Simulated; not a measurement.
# 2H-TiI₂ monolayer from above and from the side

2H-TiI₂ monolayer; a = 3.702 Å in the plane. The picture shows the structure after relaxing cell and atoms with PBE with D3(BJ) dispersion.

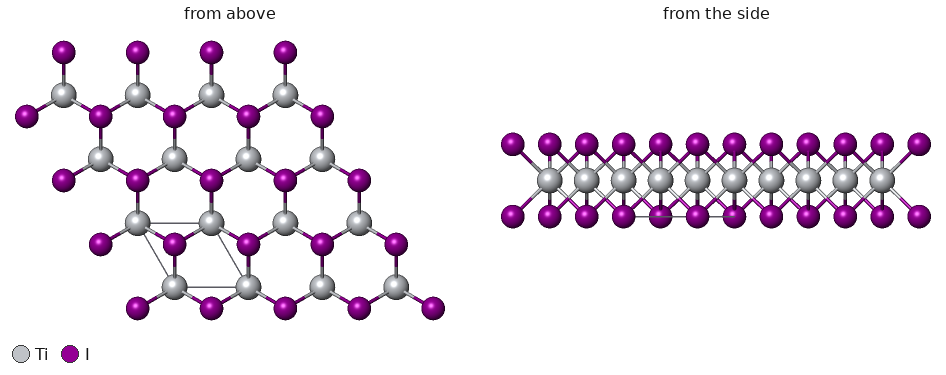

From bottom to top the planes hold I, Ti, I, and the layer measures 3.62 Å from the lowest to the highest nuclei. Around each Ti lie six I, at the corners of a trigonal prism, 2.80 Å away. Seen from above, the lower neighbours of Ti hide right under the upper ones, as in any trigonal prism that stands upright.

Run time: 81 s on 2 threads of Arm Neoverse V1, shared host (cell relaxation, PBE-D3(BJ), TiI2, 3 atoms, k-mesh 12×12×1, cutoff 420 eV).
